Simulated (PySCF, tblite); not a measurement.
# VF4 radical: changes of charge

Wanted: changes of charge for VF4 radical (`[F][V]([F])([F])[F]`).

Computed with tblite 0.8.0 and PySCF 2.14.0 and routines of our own; the level stands in each step. Atoms count from 0.

### 1 The starting structure

5 atoms, charge 0, multiplicity 2; geometry from: start built from the parent or by distance geometry.

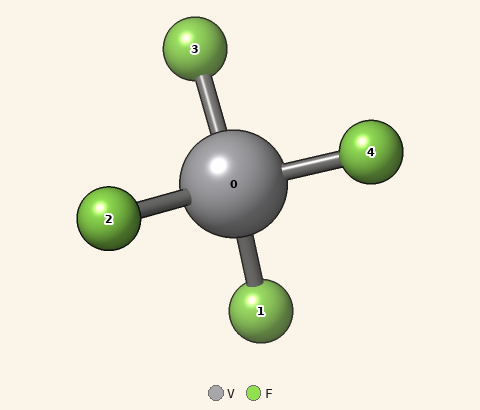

The starting geometry (vanadium grey, fluorine green); sticks join atoms by distance alone.

### 2 Geometry optimisation with GFN2-xTB

The job: settings as JSON, then the geometry in Å.

```
{"job": {"kind": "relax", "xc": "GFN2-xTB", "basis": "xTB"}, "charge": 0, "multiplicity": 2}
V      0.016600    -0.006600    -0.005800
F      0.202800    -0.357400     1.561700
F      1.581000     0.352200    -0.338200
F     -0.689000     1.198500    -0.925200
F     -1.094200    -1.181000    -0.326900
```

The run is started by

```bash
$ OMP_NUM_THREADS=1 python redox_run.py task.json out
```

This one command runs all jobs of the session in turn.

The program printed:

```text
step      E/eV     max force
  0    -573.03411    0.797
  1    -573.04584    0.273
  2    -573.04833    0.079
  3    -573.04864    0.089
  4    -573.04955    0.065
  5    -573.04974    0.052
  6    -573.04995    0.036
  7    -573.05001    0.017
  8    -573.05002    0.004
```

Along the way:

```csv
step,energy from step 0 (eV),largest force (eV/Å)
0,0.0000,0.7970
1,-0.0117,0.2727
2,-0.0142,0.0795
3,-0.0145,0.0895
4,-0.0154,0.0647
5,-0.0156,0.0520
6,-0.0158,0.0364
7,-0.0159,0.0165
8,-0.0159,0.0041
```

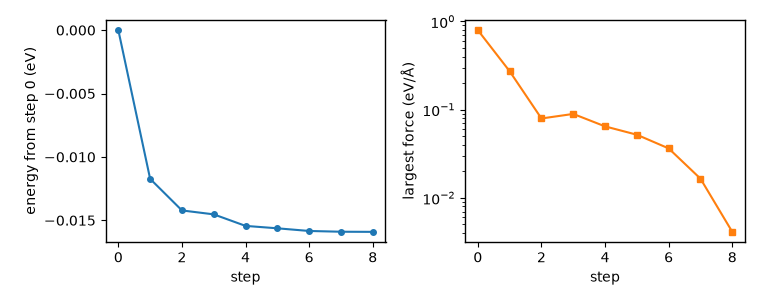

Energy and largest force along the relaxation.

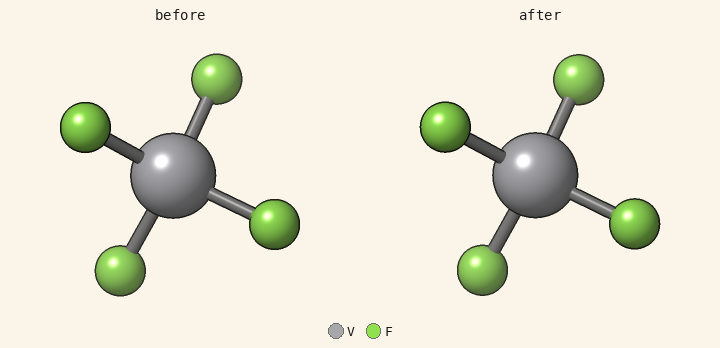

Before and after, at one scale.

Distances of close pairs at the start and the end, largest changes first:

```csv
bond,before (Å),after (Å),change (Å)
V0–F3,1.672,1.640,-0.032
V0–F1,1.617,1.640,+0.023
V0–F4,1.648,1.640,-0.008
V0–F2,1.639,1.640,+0.001
```

The end geometry stands in the next job.

### 3 Infrared spectrum with GFN2-xTB

The job: settings as JSON, then the geometry in Å.

```
{"job": {"kind": "ir", "xc": "GFN2-xTB", "basis": "xTB"}, "charge": 0, "multiplicity": 2}
V      0.003319     0.001403    -0.006610
F      0.211650    -0.356805     1.580271
F      1.569271     0.352847    -0.345645
F     -0.675940     1.181965    -0.920763
F     -1.091047    -1.173704    -0.341634
```

The program printed:

```text
mode    cm-1     km/mol
  1     140.0      0.00
  2     202.7     80.43
  3     234.6     39.56
  4     234.7     39.58
  5     274.6      0.00
  6     508.2     40.00
  7     561.7      0.00
  8     632.7    112.68
  9     632.9    112.87
ZPE 20.469  H(298)-E 39.240  G(298)-E -57.234 kJ/mol  S 323.58 J/(mol K)
```

The strongest bands and the atoms that carry them (share of the mass-weighted mode):

```
cm⁻¹  km/mol                               atoms
 203    80.4  V0 54 %, F1 11 %, F3 11 %, F2 11 %
 235    39.6  V0 25 %, F2 20 %, F4 20 %, F3 17 %
 235    39.6  V0 25 %, F3 20 %, F1 20 %, F4 17 %
 508    40.0  F3 24 %, F4 24 %, F2 24 %, F1 24 %
 633   112.7           V0 35 %, F2 31 %, F4 31 %
 633   112.9           V0 35 %, F1 31 %, F3 31 %
```

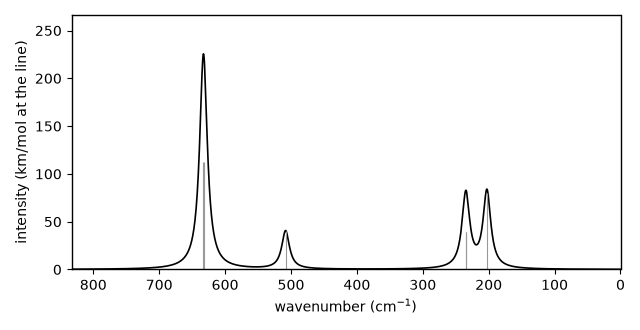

The infrared spectrum from these modes, unscaled. Lines are broadened to a width of 14 cm⁻¹ (Lorentzian).

### 4 Geometry optimisation at BP86-D3(BJ)/def2-SVP

The job: settings as JSON, then the geometry in Å.

```
{"job": {"xc": "BP86", "basis": "def2-SVP", "d3": "d3bj", "grid": 1, "kind": "geom"}, "charge": 0, "multiplicity": 2}
V      0.003319     0.001403    -0.006610
F      0.211650    -0.356805     1.580271
F      1.569271     0.352847    -0.345645
F     -0.675940     1.181965    -0.920763
F     -1.091047    -1.173704    -0.341634
```

The program printed:

```text
step   0  E = -1343.26583180  max force = 0.074913
step   1  E = -1343.29353453  max force = 0.006876
step   2  E = -1343.29930794  max force = 0.005011
step   3  E = -1343.30134130  max force = 0.001735
step   4  E = -1343.30135424  max force = 0.000845
step   5  E = -1343.30137827  max force = 0.001137
step   6  E = -1343.30140059  max force = 0.002067
step   7  E = -1343.30142725  max force = 0.002069
step   8  E = -1343.30145967  max force = 0.000574
step   9  E = -1343.30149172  max force = 0.000919
step  10  E = -1343.30151231  max force = 0.001308
step  11  E = -1343.30154419  max force = 0.000745
step  12  E = -1343.30156018  max force = 0.000527
step  13  E = -1343.30158016  max force = 0.000566
step  14  E = -1343.30158695  max force = 0.000664
step  15  E = -1343.30159578  max force = 0.000354
optimisation converged
```

Wall time 73 s (1 thread of Arm Neoverse V2, shared host).

Step by step:

| step | energy from step 0 (eV) | largest force component (eV/Å) |
| --- | --- | --- |
| 0 | 0.0000 | 3.8522 |
| 1 | -0.7538 | 0.3536 |
| 2 | -0.9109 | 0.2577 |
| 3 | -0.9663 | 0.0892 |
| 4 | -0.9666 | 0.0435 |
| 5 | -0.9673 | 0.0585 |
| 6 | -0.9679 | 0.1063 |
| 7 | -0.9686 | 0.1064 |
| 8 | -0.9695 | 0.0295 |
| 9 | -0.9704 | 0.0473 |
| 10 | -0.9709 | 0.0673 |
| 11 | -0.9718 | 0.0383 |
| 12 | -0.9722 | 0.0271 |
| 13 | -0.9728 | 0.0291 |
| 14 | -0.9729 | 0.0341 |
| 15 | -0.9732 | 0.0182 |

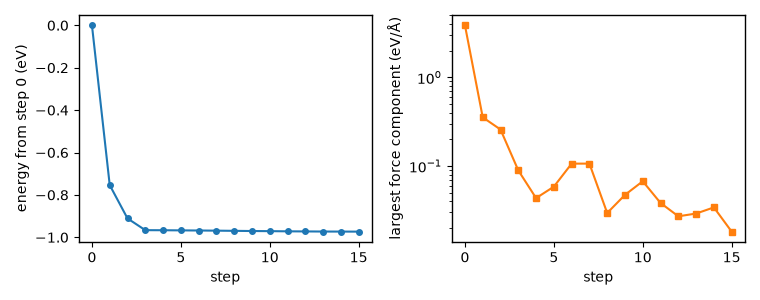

Energy and force, step by step.

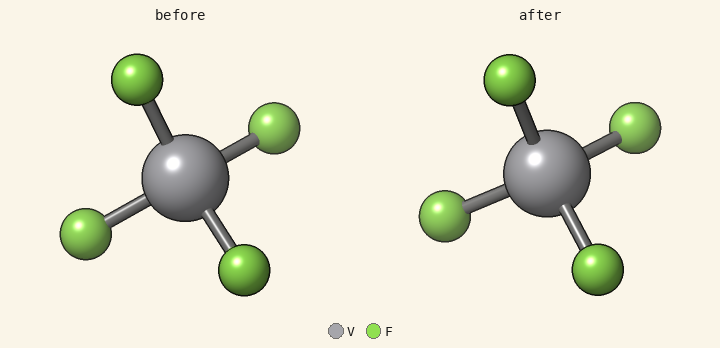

Before and after, at one scale.

Close pairs (by a distance rule), those that changed most:

```
 bond  before (Å)  after (Å)  change (Å)
V0–F4       1.640      1.723      +0.082
V0–F3       1.640      1.722      +0.082
V0–F2       1.640      1.722      +0.082
V0–F1       1.640      1.721      +0.081
```

The end geometry stands in the next job.

| at the end point | value |
| --- | --- |
| point group (found at 0.08 Å tolerance) | D2d |
| rotational constants (GHz, main isotopes) | 3.556, 3.520, 3.062 |
| dipole moment (D) | 0.04 |
| ⟨S²⟩ | 0.753 |

### 5 Single point (VF4 radical): PBE0-D3(BJ)/ma-def2-SVP

Geometry: BP86-D3(BJ)/def2-SVP.

The job: settings as JSON, then the geometry in Å.

```
{"job": {"kind": "sp", "xc": "PBE0", "basis": "ma-def2-SVP", "d3": "d3bj", "grid": 2}, "charge": 0, "multiplicity": 2}
V      0.003126    -0.003182    -0.010617
F     -0.030132    -0.009279     1.710350
F      1.673967    -0.071444    -0.421992
F     -0.617165     1.393653    -0.804739
F     -1.011084    -1.304642    -0.505845
```

The program printed:

```text
coarse grid: 28760 points
cycle   1  E = -1342.3329005687  dE = -5.744e-02  |g| = 7.923e-01  |ddm| = 2.226e+00
cycle   2  E = -1336.1178804828  dE =  6.215e+00  |g| = 4.618e+00  |ddm| = 3.063e+00
cycle   3  E = -1342.5177279301  dE = -6.400e+00  |g| = 4.251e-01  |ddm| = 2.464e+00
cycle   4  E = -1342.5655021264  dE = -4.777e-02  |g| = 1.318e-01  |ddm| = 1.942e-01
cycle   5  E = -1342.5730636339  dE = -7.562e-03  |g| = 1.231e-02  |ddm| = 1.356e-01
cycle   6  E = -1342.5730729721  dE = -9.338e-06  |g| = 1.336e-02  |ddm| = 1.761e-02
cycle   7  E = -1342.5731383846  dE = -6.541e-05  |g| = 2.090e-03  |ddm| = 9.243e-03
cycle   8  E = -1342.5731420803  dE = -3.696e-06  |g| = 5.335e-04  |ddm| = 3.128e-03
final grid: 59712 points
cycle   9  E = -1342.5729473249  dE = -6.081e-07  |g| = 6.435e-04  |ddm| = 1.746e-03
cycle  10  E = -1342.5729466606  dE =  6.643e-07  |g| = 1.636e-03  |ddm| = 1.979e-03
cycle  11  E = -1342.5729476815  dE = -1.021e-06  |g| = 2.347e-04  |ddm| = 1.424e-03
cycle  12  E = -1342.5729477431  dE = -6.153e-08  |g| = 2.082e-04  |ddm| = 4.706e-04
cycle  13  E = -1342.5729478612  dE = -1.182e-07  |g| = 8.646e-05  |ddm| = 9.385e-04
cycle  14  E = -1342.5729479172  dE = -5.599e-08  |g| = 7.985e-05  |ddm| = 5.798e-04
cycle  15  E = -1342.5729480215  dE = -1.043e-07  |g| = 8.090e-05  |ddm| = 1.167e-03
cycle  16  E = -1342.5729482851  dE = -2.636e-07  |g| = 6.140e-05  |ddm| = 3.720e-03
cycle  17  E = -1342.5729484734  dE = -1.884e-07  |g| = 2.230e-05  |ddm| = 5.128e-03
cycle  18  E = -1342.5729484915  dE = -1.810e-08  |g| = 8.369e-06  |ddm| = 1.808e-03
cycle  19  E = -1342.5729484923  dE = -7.205e-10  |g| = 5.938e-06  |ddm| = 2.319e-04
converged SCF energy = -1342.5729484923
```

Run time: 32 s. Hardware: 1 thread of Arm Neoverse V2, shared host.

### 6 Single point (VF₄+): PBE0-D3(BJ)/ma-def2-SVP

Geometry: BP86-D3(BJ)/def2-SVP, that of another charge or spin state.

The job: settings as JSON, then the geometry in Å.

```
{"job": {"kind": "sp", "xc": "PBE0", "basis": "ma-def2-SVP", "d3": "d3bj", "grid": 2}, "charge": 1, "multiplicity": 1}
V      0.003126    -0.003182    -0.010617
F     -0.030132    -0.009279     1.710350
F      1.673967    -0.071444    -0.421992
F     -0.617165     1.393653    -0.804739
F     -1.011084    -1.304642    -0.505845
```

The program printed:

```text
coarse grid: 28760 points
cycle   1  E = -1341.5336464465  dE =  7.418e-01  |g| = 1.530e+00  |ddm| = 3.034e+00
cycle   2  E = -1323.3834274541  dE =  1.815e+01  |g| = 8.406e+00  |ddm| = 8.098e+00
cycle   3  E = -1341.7830131328  dE = -1.840e+01  |g| = 1.529e+00  |ddm| = 6.479e+00
cycle   4  E = -1341.8502262893  dE = -6.721e-02  |g| = 1.351e+00  |ddm| = 3.738e-01
cycle   5  E = -1341.9003090244  dE = -5.008e-02  |g| = 1.226e+00  |ddm| = 1.623e-01
cycle   6  E = -1341.9604211118  dE = -6.011e-02  |g| = 1.058e+00  |ddm| = 9.803e-02
cycle   7  E = -1342.1356907369  dE = -1.753e-01  |g| = 1.806e-01  |ddm| = 5.621e-01
cycle   8  E = -1342.1417006868  dE = -6.010e-03  |g| = 1.824e-02  |ddm| = 1.228e-01
cycle   9  E = -1342.1417597521  dE = -5.907e-05  |g| = 5.203e-03  |ddm| = 1.719e-02
cycle  10  E = -1342.1417553021  dE =  4.450e-06  |g| = 7.213e-03  |ddm| = 5.680e-03
cycle  11  E = -1342.1417650560  dE = -9.754e-06  |g| = 5.004e-04  |ddm| = 4.786e-03
final grid: 59712 points
cycle  12  E = -1342.1415690548  dE =  5.761e-07  |g| = 2.060e-03  |ddm| = 1.941e-03
cycle  13  E = -1342.1415536150  dE =  1.544e-05  |g| = 9.477e-03  |ddm| = 7.181e-03
cycle  14  E = -1342.1415697120  dE = -1.610e-05  |g| = 7.990e-04  |ddm| = 6.012e-03
cycle  15  E = -1342.1415698329  dE = -1.209e-07  |g| = 4.524e-05  |ddm| = 5.471e-04
cycle  16  E = -1342.1415698334  dE = -4.966e-10  |g| = 1.668e-05  |ddm| = 4.301e-05
converged SCF energy = -1342.1415698334
```

Run time: 2.4 s. Hardware: 1 thread of Arm Neoverse V2, shared host.

### 7 Optimising the geometry with GFN2-xTB

This step treats VF4+.

The job: settings as JSON, then the geometry in Å.

```
{"job": {"kind": "relax", "xc": "GFN2-xTB", "basis": "xTB"}, "charge": 1, "multiplicity": 1}
V      0.019400    -0.009300    -0.015900
F     -0.040900    -0.000600     1.687300
F      1.691400    -0.079100    -0.418800
F     -0.619700     1.408300    -0.825300
F     -1.014300    -1.308500    -0.494500
```

The program printed:

```text
step      E/eV     max force
  0    -556.60485    2.552
  1    -556.89895    2.202
  2    -557.04993    3.815
  3    -557.35960    0.978
  4    -557.40712    0.398
  5    -557.41629    0.275
  6    -557.42093    0.272
  7    -557.45358    0.421
  8    -557.45769    0.178
  9    -557.45830    0.036
 10    -557.45836    0.030
 11    -557.45848    0.041
 12    -557.45860    0.035
 13    -557.45865    0.018
 14    -557.45866    0.003
```

The steps of the relaxation:

| step | energy from step 0 (eV) | largest force (eV/Å) |
| --- | --- | --- |
| 0 | 0.0000 | 2.5520 |
| 1 | -0.2941 | 2.2024 |
| 2 | -0.4451 | 3.8154 |
| 3 | -0.7547 | 0.9781 |
| 4 | -0.8023 | 0.3984 |
| 5 | -0.8114 | 0.2755 |
| 6 | -0.8161 | 0.2724 |
| 7 | -0.8487 | 0.4210 |
| 8 | -0.8528 | 0.1779 |
| 9 | -0.8534 | 0.0359 |
| 10 | -0.8535 | 0.0296 |
| 11 | -0.8536 | 0.0407 |
| 12 | -0.8537 | 0.0352 |
| 13 | -0.8538 | 0.0185 |
| 14 | -0.8538 | 0.0033 |

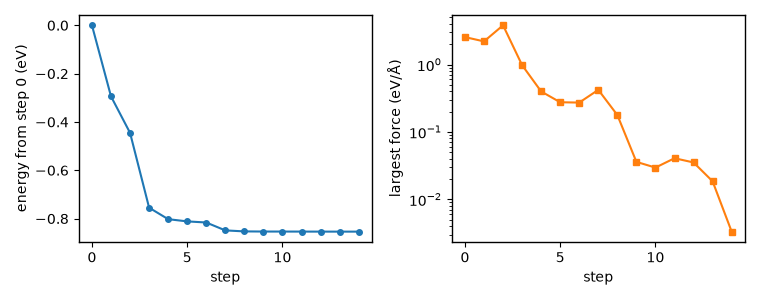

Energy and force, step by step.

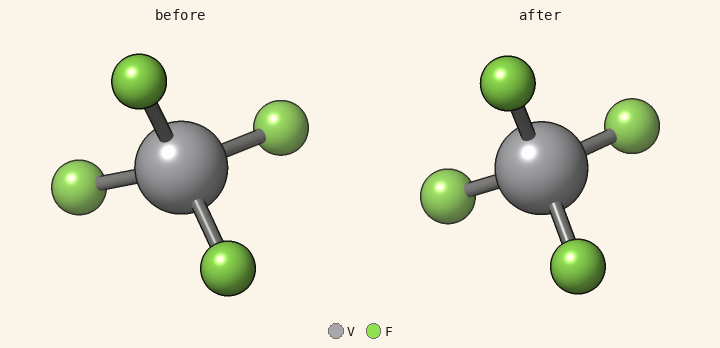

Before and after, at one scale.

Close pairs (by a distance rule), those that changed most:

```
 bond  before (Å)  after (Å)  change (Å)
V0–F3       1.753      1.585      -0.168
V0–F4       1.728      1.585      -0.143
V0–F2       1.721      1.585      -0.137
V0–F1       1.704      1.585      -0.120
```

The next job starts from the end point, and lists it.

### 8 Vibrational analysis with GFN2-xTB

The job: settings as JSON, then the geometry in Å.

```
{"job": {"kind": "ir", "xc": "GFN2-xTB", "basis": "xTB"}, "charge": 1, "multiplicity": 1}
V      0.007232     0.002190    -0.013524
F     -0.082839     0.102527     1.565458
F      1.521885    -0.171149    -0.446252
F     -0.579331     1.324376    -0.661226
F     -0.830991    -1.247134    -0.511669
```

The program printed:

```text
mode    cm-1     km/mol
  1     206.6      0.00
  2     206.6      0.00
  3     231.3     35.38
  4     231.3     35.38
  5     231.4     35.38
  6     622.8      0.00
  7     741.9     49.35
  8     742.0     49.35
  9     742.2     49.29
ZPE 23.663  H(298)-E 41.663  G(298)-E -48.811 kJ/mol  S 303.45 J/(mol K)
```

Which atoms move in the most intense modes:

| cm⁻¹ | km/mol | atoms |
| --- | --- | --- |
| 231 | 35.4 | V0 28 %, F3 21 %, F2 21 %, F4 15 % |
| 231 | 35.4 | V0 28 %, F4 21 %, F1 20 %, F2 16 % |
| 231 | 35.4 | V0 28 %, F3 19 %, F1 19 %, F4 17 % |
| 742 | 49.4 | F3 46 %, V0 32 %, F4 19 % |
| 742 | 49.4 | F4 33 %, V0 32 %, F2 18 %, F1 13 % |
| 742 | 49.3 | F1 38 %, V0 32 %, F2 30 % |

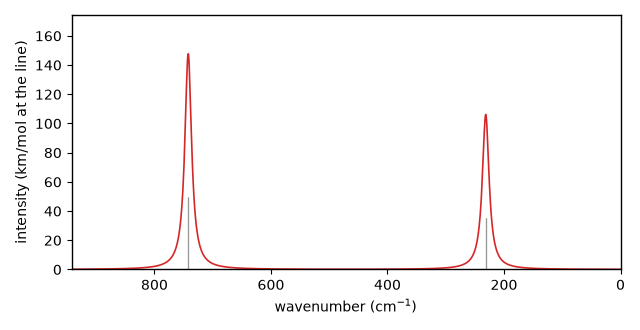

The infrared spectrum from these modes, unscaled. Lines are broadened to a width of 14 cm⁻¹ (Lorentzian).

### 9 Geometry optimisation at BP86-D3(BJ)/def2-SVP

This step treats VF₄+.

The job: settings as JSON, then the geometry in Å.

```
{"job": {"xc": "BP86", "basis": "def2-SVP", "d3": "d3bj", "grid": 1, "kind": "geom"}, "charge": 1, "multiplicity": 1}
V      0.007232     0.002190    -0.013524
F     -0.082839     0.102527     1.565458
F      1.521885    -0.171149    -0.446252
F     -0.579331     1.324376    -0.661226
F     -0.830991    -1.247134    -0.511669
```

The program printed:

```text
step   0  E = -1342.92869293  max force = 0.076301
step   1  E = -1342.94394165  max force = 0.028133
step   2  E = -1342.94806099  max force = 0.006779
step   3  E = -1342.94829749  max force = 0.001043
step   4  E = -1342.94831387  max force = 0.000439
step   5  E = -1342.94835942  max force = 0.002822
step   6  E = -1342.94838715  max force = 0.001418
step   7  E = -1342.94839683  max force = 0.000160
optimisation converged
```

It took 22 s on 1 thread of Arm Neoverse V2, shared host.

Step by step:

```csv
step,energy from step 0 (eV),largest force component (eV/Å)
0,0.0000,3.9236
1,-0.4149,1.4467
2,-0.5270,0.3486
3,-0.5335,0.0536
4,-0.5339,0.0226
5,-0.5352,0.1451
6,-0.5359,0.0729
7,-0.5362,0.0082
```

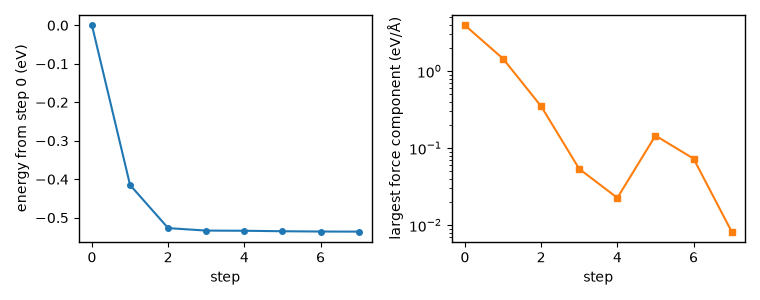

Energy and force, step by step.

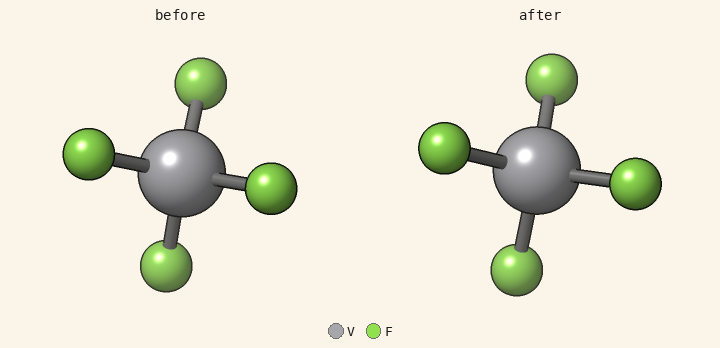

The geometry before (left) and after (right).

Distances of close pairs at the start and the end, largest changes first:

```
 bond  before (Å)  after (Å)  change (Å)
V0–F3       1.585      1.659      +0.074
V0–F4       1.585      1.658      +0.073
V0–F2       1.585      1.657      +0.073
V0–F1       1.585      1.657      +0.073
```

The next job starts from the end point, and lists it.

```
                         at the end point                value
  point group (found at 0.08 Å tolerance)                   Td
rotational constants (GHz, main isotopes)  3.640, 3.626, 3.624
```

### 10 Single point (VF4 radical): PBE0-D3(BJ)/ma-def2-SVP

Geometry: BP86-D3(BJ)/def2-SVP, that of another charge or spin state.

The job: settings as JSON, then the geometry in Å.

```
{"job": {"kind": "sp", "xc": "PBE0", "basis": "ma-def2-SVP", "d3": "d3bj", "grid": 2}, "charge": 0, "multiplicity": 2}
V      0.006221     0.004779    -0.014282
F      0.005148     0.030935     1.642785
F      1.556015    -0.218307    -0.557822
F     -0.586987     1.440005    -0.596474
F     -0.944580    -1.246443    -0.541431
```

The program printed:

```text
coarse grid: 28760 points
cycle   1  E = -1342.3772369377  dE =  9.181e-02  |g| = 7.299e-01  |ddm| = 2.144e+00
cycle   2  E = -1339.6855511566  dE =  2.692e+00  |g| = 3.143e+00  |ddm| = 1.791e+00
cycle   3  E = -1342.5428054851  dE = -2.857e+00  |g| = 2.518e-01  |ddm| = 1.431e+00
cycle   4  E = -1342.5589935062  dE = -1.619e-02  |g| = 9.018e-02  |ddm| = 1.846e-01
cycle   5  E = -1342.5624532539  dE = -3.460e-03  |g| = 6.096e-03  |ddm| = 7.819e-02
cycle   6  E = -1342.5624715689  dE = -1.831e-05  |g| = 2.878e-03  |ddm| = 7.642e-03
cycle   7  E = -1342.5624750062  dE = -3.437e-06  |g| = 1.705e-03  |ddm| = 2.877e-03
final grid: 59712 points
cycle   8  E = -1342.5622478045  dE =  1.704e-06  |g| = 3.476e-03  |ddm| = 4.009e-03
cycle   9  E = -1342.5622314463  dE =  1.636e-05  |g| = 7.787e-03  |ddm| = 7.224e-03
cycle  10  E = -1342.5622530976  dE = -2.165e-05  |g| = 9.148e-04  |ddm| = 5.002e-03
cycle  11  E = -1342.5622536235  dE = -5.259e-07  |g| = 3.547e-04  |ddm| = 8.847e-04
cycle  12  E = -1342.5622551912  dE = -1.568e-06  |g| = 3.296e-04  |ddm| = 4.042e-03
cycle  13  E = -1342.5622560941  dE = -9.029e-07  |g| = 3.246e-04  |ddm| = 2.420e-03
cycle  14  E = -1342.5622578403  dE = -1.746e-06  |g| = 3.136e-04  |ddm| = 4.823e-03
cycle  15  E = -1342.5622684067  dE = -1.057e-05  |g| = 2.558e-04  |ddm| = 3.558e-02
cycle  16  E = -1342.5622747453  dE = -6.339e-06  |g| = 3.311e-04  |ddm| = 3.624e-02
cycle  17  E = -1342.5622723942  dE =  2.351e-06  |g| = 2.243e-04  |ddm| = 1.678e-02
cycle  18  E = -1342.5622757620  dE = -3.368e-06  |g| = 1.086e-03  |ddm| = 5.941e-02
cycle  19  E = -1342.5622759757  dE = -2.136e-07  |g| = 1.014e-03  |ddm| = 4.153e-03
cycle  20  E = -1342.5622762976  dE = -3.220e-07  |g| = 7.636e-04  |ddm| = 6.687e-03
cycle  21  E = -1342.5622763658  dE = -6.812e-08  |g| = 5.396e-04  |ddm| = 7.309e-03
cycle  22  E = -1342.5622766186  dE = -2.528e-07  |g| = 7.117e-05  |ddm| = 7.554e-03
cycle  23  E = -1342.5622766214  dE = -2.779e-09  |g| = 4.859e-05  |ddm| = 2.025e-04
converged SCF energy = -1342.5622766214
```

Run time: 46 s. Hardware: 1 thread of Arm Neoverse V2, shared host.

[end of part 1 of 2]
